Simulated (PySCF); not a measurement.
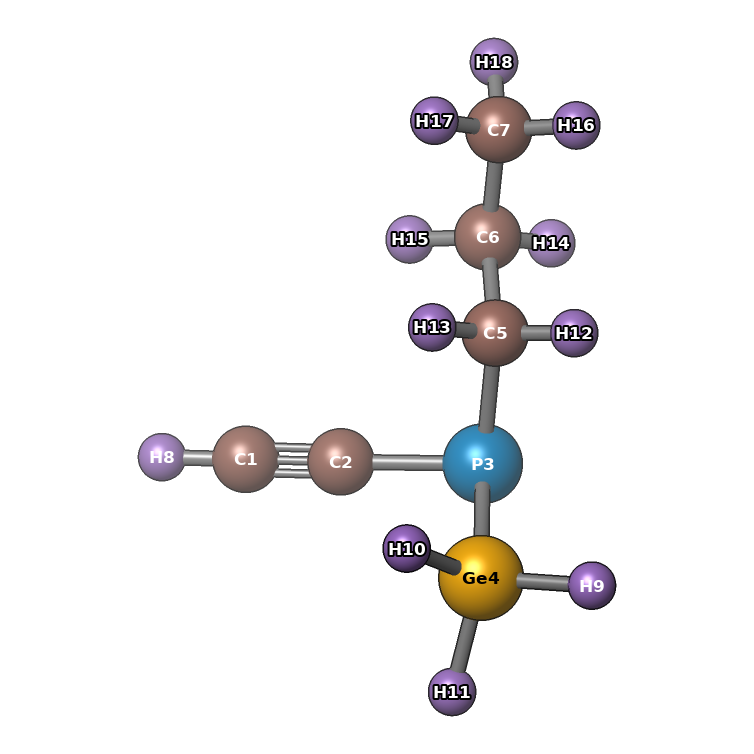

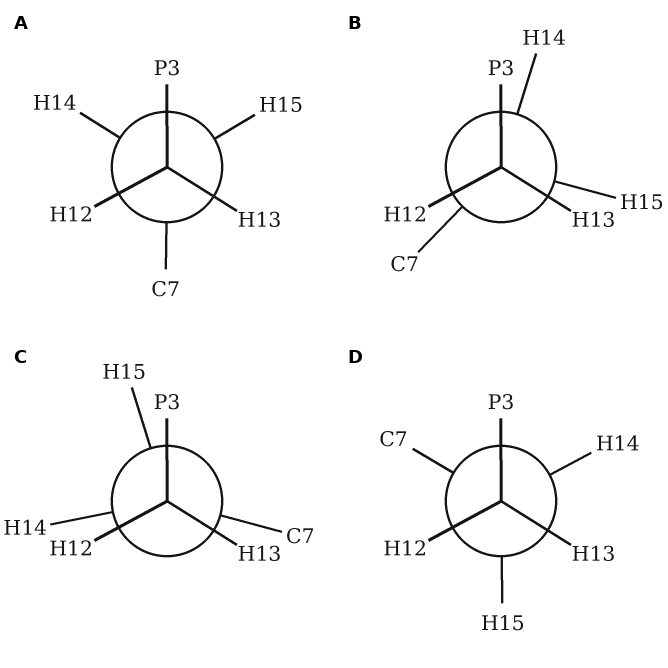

Distant atoms are faded towards the background colour. Bonds that would overlap in a projection are set slightly apart. The geometry was computed by an optimisation with GFN2-xTB. No frequency run is at hand to confirm it as a minimum.

Q: Which Newman projection shows the view along C5–C6, with C5 in front?

A: A. The torsion angle P3–C5–C6–C7 is −179°, antiperiplanar (anti).

Timing: the TDDFT B3LYP/def2-SVPD run behind this (18 atoms in its input) took 1.9 min (wall time) on one thread of Arm Neoverse N1, with a peak memory of 0.99 GiB. The host was shared with other jobs.
